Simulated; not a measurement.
**Single-point calculation, with input and output: TlRh**

TlRh (P4/mmm, 2 atoms in the cell), computed with DFT PBE, scalar-relativistic, plane waves, PAW, no spin polarisation.

The structure was made by swapping elements on the sites of another compound; it need not be a known phase. It belongs to a series of runs on one base structure; here: CuAu (L1_0) type (P4/mmm, No. 123). Figures and captions count atoms from 1; the log counts them from 0 in places.

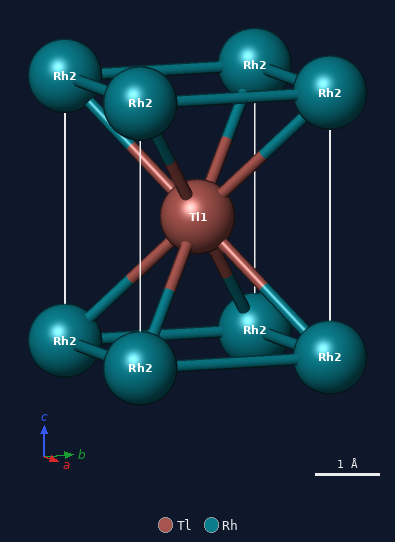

Fig. 1: The structure as given in the input (ball-and-stick view of the cell of the calculation, seen slightly off an axis; atoms are numbered from 1 in the order of the input). Near neighbours in the crystal (not all of them lie inside the picture): Tl has 8 Rh at 3.11 Å and 4 Tl at 3.22 Å; Rh has 4 Rh at 3.22 Å and 8 Tl at 3.11 Å.

**The input**
```yaml
crystal:
  lattice:
    - [3.2228586308, 0.0, 0.0]
    - [0.0, 3.2228586308, 0.0]
    - [0.0, 0.0, 4.2242468482]
  atoms:
    - { symbol: Tl, position: [0.5, 0.5, 0.5] }
    - { symbol: Rh, position: [0.0, 0.0, 0.0] }
basis:
  ecutwfc: 420
kpoints:
  mp_grid: { grid: [6, 6, 4] }
hamiltonian:
  xc: pbe
scf:
  occupations: { method: gaussian, width: 0.1 }
  lower_state_search: "off"
output:
  forces: true
  stress: true
  eigenvalues: true
```

Run on 1 thread of Intel Xeon @ 2.50GHz (Skylake/Cascade Lake), 192 GiB of memory available, shared host.

Launch command:
```bash
dft run input.yaml --threads 1 --pin off --max-ram 2560MiB --backend cpu --events-out ev --progress --plain --runs-dir out
```

**Output**
```
Engine: dft, x86_64-unknown-linux-gnu
Pseudopotentials: kind: paw
Pseudopotential: Tl, paw, valence charge 13, recommended cutoff 420 eV (normal), Tl.paw
Pseudopotential: Rh, paw, valence charge 17, recommended cutoff 420 eV (normal), Rh.paw
Functional definition: PBE
  parameter kappa = 0.804
  parameter beta = 0.06672455060314922
  exchange = pbe_x(kappa = kappa, mu = beta*pi^2/3)
  correlation = pbe_c(beta = beta)
Crystal: 2 atoms, lattice volume = 43.876 Å³
Basis set: ecut = 420 eV, 855 PW (Γ), exchange–correlation on 48×48×60 points (8 copies of the dense FFT grid, shifted against one another)
Bands: 19, of which v1, the nominal top of the filled ones, is band 15 counted from 1 (14 counted from 0)
Symmetry: 16 space group operations
Space group: P4/mmm (ITA 123), of the structure as read, at distance tolerance 3.5e-5 Å
k-points: 30 of 144
Non-local potential: Tl, projectors of the file, l = 0: 2, l = 1: 2, l = 2: 2, l = 3: 1
Non-local potential: Rh, projectors of the file, l = 0: 3, l = 1: 2, l = 2: 2, l = 3: 1
PAW form: soft (Blöchl's): semilocal exchange-correlation on the pseudo side does not see the compensation charge
PAW one-centre angular grid: Tl, 590 points (default); XC on 64 Gauss nodes
PAW one-centre angular grid: Rh, 590 points (default); XC on 64 Gauss nodes
Initial density: superposition of atomic densities (neutral atoms: chi_scale 0, normalization atom), corrected by the library's trained network
Initial wavefunctions: pseudopotential atomic-orbital guess
Functional: x = pbe(κ = 0.804, μ = 0.2195149727645171), c = pbe(β = 0.06672455060314922)
SCF iter   1: F=—  HF=-17846.276519 eV  |F-HF|=—  |Δ(HF+E_count)|=         —  Δρ=3.38e-3  dr2=3.35e-3  ethr=1.77e-3  ⟨swp⟩=5.2  Hψ=2370  notcnv=0
preconditioner: auto → Kerker (q_TF=auto, 2.561 Å⁻¹)  [metal: Δε(μ)=0.016 eV  Ē_g=10.700 eV  σ=0.100 eV  W_gap=0.09  n_scr=14 (ndim 8)  ℏωp=26.3 eV  f_vac=0.000  D(μ)=2.46/eV (n_scr^D=28)]
SCF iter   2: F=—  HF=-17846.277648 eV  |F-HF|=—  |Δ(HF+E_count)|=   1.13e-3  Δρ=1.42e-3  dr2=7.36e-4  ethr=1.12e-5  ⟨swp⟩=2.2  Hψ=1040  notcnv=0
SCF iter   3: F=—  HF=-17846.277675 eV  |F-HF|=—  |Δ(HF+E_count)|=   2.70e-5  Δρ=4.20e-4  dr2=7.11e-5  ethr=2.45e-6  ⟨swp⟩=2.0  Hψ=885  notcnv=0
SCF iter   4: F=—  HF=-17846.277683 eV  |F-HF|=—  |Δ(HF+E_count)|=   7.64e-6  Δρ=9.21e-5  dr2=2.66e-6  ethr=2.37e-7  ⟨swp⟩=2.1  Hψ=661  notcnv=0
SCF iter   5: F=—  HF=-17846.277682 eV  |F-HF|=—  |Δ(HF+E_count)|=   1.43e-7  Δρ=3.10e-5  dr2=7.37e-7  ethr=8.88e-9  ⟨swp⟩=2.4  Hψ=873  notcnv=0
SCF iter   6: F=-17846.277682 eV  HF=-17846.277682 eV  |F-HF|=9.01e-9  |Δ(HF+E_count)|=   1.17e-7  Δρ=8.94e-6  dr2=3.59e-8  ethr=3.33e-10  ⟨swp⟩=3.2  Hψ=2171  notcnv=0
SCF 1 converged in 6 iterations: F = -17846.277682 eV  dr2 = 3.59e-8
  greatest PAW one-centre occupation: 1.000 electrons in one spin orbital (limit 2), on the Rh atom at site 1 (counted from 0), in its partial waves of l = 0
SCF converged after 6 iterations
Free energy (F): -17846.277682 eV
Harris-Foulkes:  -17846.277682 eV  (|F-HF|=9.01e-9)
Internal energy: -17846.265567 eV  (E = F + TS)
E sigma→0 (E₀):  -17846.271625 eV
Entropy (-TS):   -0.012115 eV (-6.057 meV/atom)
Fermi energy:    12.885048 eV
--- Per-component energies (eV) ---
  E_band       = -172.565879
  E_kinetic    = 907.583049
  E_local      = -2914.551244  (includes V_loc(G=0)·N_el)
  E_nonlocal   = 676.238790
  E_hartree    = 1063.228040
  E_xc         = -448.585065
  E_vxc        = -415.573943  (∫ρ·V_xc dr)
  E_paw        = -13756.735781  (= ΣΔE_a)
  E_vpaw       = -552.719689  (= ΣTr[D̂ρ^β])
  E_aug_tail   = 0.000933  (compensation charges beyond the density's cutoff)
  E_ewald      = -3373.444288
  E_smearing   = -0.012115  (= −TS)
  E_closure    = -0.000000  (closes the sum)
  Σ components = -17846.277682   (vs F -17846.277682, Δ=0.00e0)
--- Forces (eV/Å), atoms counted from 1 ---
  atom   1  Tl     0.00000000     0.00000000     0.00000000
  atom   2  Rh     0.00000000     0.00000000     0.00000000
  max |Σ_I F_I| component: 9.47e-30 eV/Å
--- Stress (GPa, compression-positive) ---
      -10.377088       0.000000       0.000000
        0.000000     -10.377088       0.000000
        0.000000       0.000000     -17.457804
  P = ⅓ Tr σ = -12.7373 GPa (-127.373 kbar)
--- Band table (eV; the first three rows and the last of 30) ---
  k-point 0: bands = ["-64.2926", "-32.2284", "-32.1833", "-32.1833", "1.3181", "1.6386", "2.1302", "2.1302", "2.2357", "3.9677", "10.9608", "11.0700", "12.5237", "12.5237", "12.9274", "13.9317", "17.4086", "19.6842", "19.6842"]
  k-point 1: bands = ["-64.2926", "-32.2294", "-32.1833", "-32.1833", "1.3270", "1.6773", "2.1321", "2.1321", "2.2386", "4.4764", "10.1470", "10.9219", "12.2959", "12.3056", "12.3056", "12.9115", "20.7123", "20.7123", "21.0647"]
  k-point 2: bands = ["-64.2926", "-32.2304", "-32.1833", "-32.1833", "1.3359", "1.7154", "2.1340", "2.1340", "2.2416", "5.2638", "8.5914", "10.8831", "12.0022", "12.1108", "12.1108", "12.8955", "22.3859", "22.3859", "24.0155"]
  k-point 29: bands = ["-64.2865", "-32.2326", "-32.2326", "-32.2204", "1.5355", "1.8038", "1.8038", "2.2883", "2.5383", "10.2322", "10.2928", "10.2928", "11.0697", "12.5144", "13.4703", "16.6336", "16.6336", "17.8849", "17.8849"]
```

**Key numbers**

| quantity | value |
| --- | --- |
| outcome | converged |
| space group (tolerance 0.01 Å) | P4/mmm (123) |
| electrons treated | 30 |
| free energy | −17846.2777 eV |
| Fermi energy | 12.885 eV |
| gap on the k-point mesh | none (metallic) |
| pressure | −12.74 GPa |
| largest force (length of the vector) | under 0.001 eV/Å |
| wall time | 2.5 s |
| peak memory | 0.36 GiB |

**Remarks**

Spin–orbit coupling is left out, which matters for Tl. The cell is under a tension of 12.7 GPa at this level, so it is not at its equilibrium volume.
